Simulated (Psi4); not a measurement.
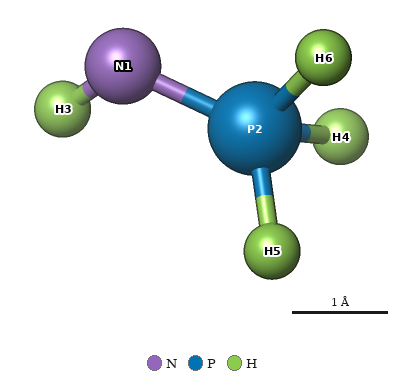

Figure 1. The structure as given in the input (ball-and-stick view, seen at a tilt; atoms are numbered from 1 in the order of the input).

Run report: PNH4, single-point calculation

System: PNH4, SMILES N=[PH3].
Method: HF/cc-pCVTZ, RHF (Psi4 1.11).

The geometry comes from this level: GFN2-xTB.

**Input file (input.inp)**
```
memory 1600 mb

molecule {
  N      0.614450    -0.712610     0.868100
  P     -0.156770     0.225050    -0.081540
  H      1.035260    -1.519270     0.433750
  H     -1.299680    -0.179570    -0.781270
  H      0.465280     0.930830    -1.118320
  H     -0.658550     1.255570     0.679280
  symmetry c1
}

set basis cc-pCVTZ
set reference rhf
set puream true
set scf_type df

e, wfn = energy("scf", return_wfn=True)
```

Run on 1 thread of Intel Xeon @ 2.50GHz (Skylake/Cascade Lake), 64 GiB of memory available, shared host.

Run as:
```bash
psi4 -n 1 input.inp input.out
```

**Log**
```
Psi4 1.11 release

   => Loading Basis Set <=

    Name: CC-PCVTZ
    Role: ORBITAL
    Keyword: BASIS

         ---------------------------------------------------------
                                   SCF
                              RHF Reference
                        1 Threads,   1525 MiB Core
         ---------------------------------------------------------

  ==> Geometry <==

    Molecular point group: c1
    Full point group: C1

    Geometry (in Angstrom), charge = 0, multiplicity = 1:

       Center              X                  Y                   Z               Mass
    ------------   -----------------  -----------------  -----------------  -----------------
         N            0.547376224623    -0.661257093024     0.687767634191    14.003074004430
         P           -0.223843775377     0.276402906976    -0.261872365809    30.973761998420
         H            0.968186224623    -1.467917093024     0.253417634191     1.007825032230
         H           -1.366753775377    -0.128217093024    -0.961602365809     1.007825032230
         H            0.398206224623     0.982182906976    -1.298652365809     1.007825032230
         H           -0.725623775377     1.306922906976     0.498947634191     1.007825032230

  Running in c1 symmetry.

  Rotational constants: A =      3.18185  B =      0.53889  C =      0.52543 [cm^-1]
  Rotational constants: A =  95389.37926  B =  16155.61816  C =  15752.02553 [MHz]
  Nuclear repulsion =   66.191009531758780

  Charge       = 0
  Multiplicity = 1
  Electrons    = 26
  Nalpha       = 13
  Nbeta        = 13

  ==> Algorithm <==

  SCF Algorithm Type is DF.
  DIIS enabled.
  MOM disabled.
  Fractional occupation disabled.
  Guess Type is SAD.
  Energy threshold   = 1.00e-06
  Density threshold  = 1.00e-06
  Integral threshold = 1.00e-12

  ==> Primary Basis <==

  Basis Set: CC-PCVTZ
    Blend: CC-PCVTZ
    Number of shells: 58
    Number of basis functions: 158
    Number of Cartesian functions: 178
    Spherical Harmonics?: true
    Max angular momentum: 3

   => Loading Basis Set <=

    Name: (CC-PCVTZ AUX)
    Role: JKFIT
    Keyword: DF_BASIS_SCF

  ==> Integral Setup <==

  DFHelper Memory: AOs need 0.056 GiB; user supplied 1.118 GiB.
  SCF_SUBTYPE=INCORE selected. In-core MEM_DF algorithm will be used.
  Using in-core AOs.

  ==> MemDFJK: Density-Fitted J/K Matrices <==

    J tasked:                   Yes
    K tasked:                   Yes
    wK tasked:                   No
    Memory [MiB]:              1144
    Algorithm:                 Core
    Schwarz Cutoff:           1E-12
    Mask sparsity (%):       1.9388
    Fitting Condition:        1E-10

   => Auxiliary Basis Set <=

  Basis Set: (CC-PCVTZ AUX)
    Blend: DEF2-UNIVERSAL-JKFIT
    Number of shells: 87
    Number of basis functions: 277
    Number of Cartesian functions: 328
    Spherical Harmonics?: true
    Max angular momentum: 4

  Minimum eigenvalue in the overlap matrix is 1.1108468955E-03.
  Reciprocal condition number of the overlap matrix is 1.8943034366E-04.
    Using symmetric orthogonalization.

  ==> Pre-Iterations <==

  SCF Guess: Superposition of Atomic Densities via on-the-fly atomic UHF (no occupation information).

   -------------------------
    Irrep   Nso     Nmo
   -------------------------
     A        158     158
   -------------------------
    Total     158     158
   -------------------------

  ==> Iterations <==

                           Total Energy        Delta E     RMS |[F,P]|

   @DF-RHF iter SAD:  -397.25576808273394   -3.97256e+02   0.00000e+00
   @DF-RHF iter   1:  -397.34929468693628   -9.35266e-02   3.60673e-03 DIIS/ADIIS
   @DF-RHF iter   2:  -397.43729278048659   -8.79981e-02   2.54414e-03 DIIS/ADIIS
   @DF-RHF iter   3:  -397.50780017527984   -7.05074e-02   3.06260e-04 DIIS/ADIIS
   @DF-RHF iter   4:  -397.50969553491677   -1.89536e-03   7.75296e-05 DIIS
   @DF-RHF iter   5:  -397.50985835411035   -1.62819e-04   1.63969e-05 DIIS
   @DF-RHF iter   6:  -397.50986766010362   -9.30599e-06   4.73622e-06 DIIS
   @DF-RHF iter   7:  -397.50986856163831   -9.01535e-07   1.61112e-06 DIIS
   @DF-RHF iter   8:  -397.50986868776710   -1.26129e-07   4.29358e-07 DIIS
  Energy and wave function converged.

  ==> Post-Iterations <==

    Orbital Energies [Eh]
    ---------------------

    Doubly Occupied:

       1A    -80.004096     2A    -15.487886     3A     -7.540278
       4A     -5.436836     5A     -5.436325     6A     -5.435538
       7A     -1.122133     8A     -0.847797     9A     -0.627693
      10A     -0.580537    11A     -0.558713    12A     -0.409561
      13A     -0.365213

    Virtual:

      14A      0.130102    15A      0.141821    16A      0.183282
      17A      0.202489    18A      0.215077    19A      0.287996
      20A      0.292889    21A      0.406311    22A      0.439877
      23A      0.457729    24A      0.466671    25A      0.474000
      26A      0.512865    27A      0.547016    28A      0.625103
      29A      0.667142    30A      0.721946    31A      0.732795
      32A      0.798852    33A      0.850432    34A      0.891143
      35A      0.893762    36A      0.983836    37A      0.988139
      38A      1.000544    39A      1.023256    40A      1.135694
      41A      1.156023    42A      1.183281    43A      1.194468
      44A      1.311602    45A      1.318136    46A      1.397127
      47A      1.464145    48A      1.508934    49A      1.524267
      50A      1.615415    51A      1.620555    52A      1.697948
      53A      1.704900    54A      1.795366    55A      1.817413
      56A      1.841481    57A      1.858476    58A      1.915130
      59A      1.937107    60A      1.982659    61A      2.046312
      62A      2.107585    63A      2.185020    64A      2.282882
      65A      2.535758    66A      2.560298    67A      2.585610
      68A      2.745976    69A      2.884227    70A      2.931316
      71A      3.035878    72A      3.076552    73A      3.338736
      74A      3.437738    75A      3.476714    76A      3.479484
      77A      3.549592    78A      3.559242    79A      3.593819
      80A      3.657093    81A      3.707262    82A      3.811547
      83A      3.823072    84A      3.892338    85A      3.920950
      86A      3.967940    87A      3.990368    88A      4.019805
      89A      4.026416    90A      4.082079    91A      4.155451
      92A      4.170422    93A      4.238873    94A      4.243437
      95A      4.251668    96A      4.288719    97A      4.348813
      98A      4.393236    99A      4.413017   100A      4.442489
     101A      4.476149   102A      4.544036   103A      4.573803
     104A      4.603957   105A      4.792539   106A      4.798981
     107A      4.911022   108A      4.981035   109A      5.053367
     110A      5.083156   111A      5.096056   112A      5.207879
     113A      5.211557   114A      5.323079   115A      5.450418
     116A      5.593335   117A      6.070983   118A      6.120841
     119A      6.248335   120A      7.239149   121A      7.624946
     122A      7.707766   123A      8.189816   124A      8.371915
     125A      8.487262   126A     10.428755   127A     10.497944
     128A     10.806977   129A     12.718919   130A     20.880913
     131A     21.120215   132A     21.875155   133A     22.491770
     134A     27.400426   135A     27.405273   136A     27.414144
     137A     27.415969   138A     27.420083   139A     27.424183
     140A     27.429118   141A     33.807026   142A     33.843003
     143A     34.093210   144A     34.165904   145A     34.235087
     146A     39.373242   147A     39.386668   148A     39.400840
     149A     39.450311   150A     39.679554   151A     42.479250
     152A     42.548839   153A     42.859534   154A     72.357116
     155A    109.258662   156A    109.522982   157A    110.006124
     158A    115.958993

    Final Occupation by Irrep:
              A
    DOCC [    13 ]
    NA   [    13 ]
    NB   [    13 ]

  @DF-RHF Final Energy:  -397.50986868776710

   => Energetics <=

    Nuclear Repulsion Energy =             66.1910095317587803
    One-Electron Energy =                -679.6966207697794289
    Two-Electron Energy =                 215.9957425502534818
    Total Energy =                       -397.5098686877671526

Computation Completed

Properties will be evaluated at   0.000000,   0.000000,   0.000000 [a0]

Properties computed using the SCF density matrix

 Multipole Moments:

 ------------------------------------------------------------------------------------
     Multipole            Electronic (a.u.)      Nuclear  (a.u.)        Total (a.u.)
 ------------------------------------------------------------------------------------

 L = 1.  Multiply by 2.5417464519 to convert [e a0] to [Debye]
 Dipole X            :         -0.0081849           -0.4762264           -0.4844113
 Dipole Y            :          0.0363443            0.3972499            0.4335942
 Dipole Z            :          0.0797267           -1.1746566           -1.0949299
 Magnitude           :                                                    1.2733930

 ------------------------------------------------------------------------------------

	total time  =          2 seconds =       0.03 minutes

    Psi4 run time: 0:00:02.02
```

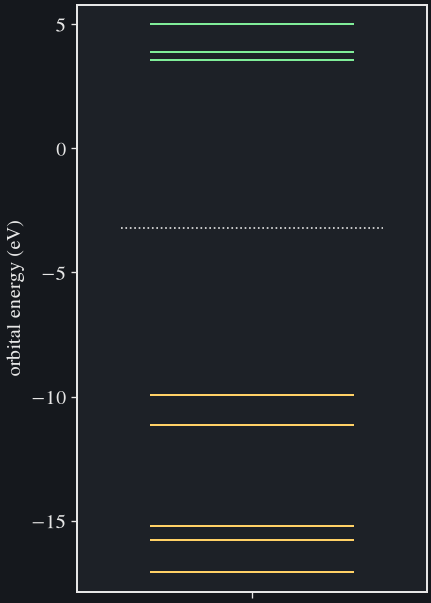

Figure 2. Orbital energies near the frontier; the dotted line parts filled from empty levels, and levels within 0.02 eV of each other stand side by side. Highest filled −9.94 eV, lowest empty 3.54 eV, 13.48 eV apart.

**Key numbers**

```tsv
quantity	value
outcome	converged
total energy	−397.509869 hartree
basis functions	158
HOMO	−9.94 eV
LUMO	3.54 eV
dipole moment	3.24 D
wall time	3.6 s
peak memory	0.34 GiB
```
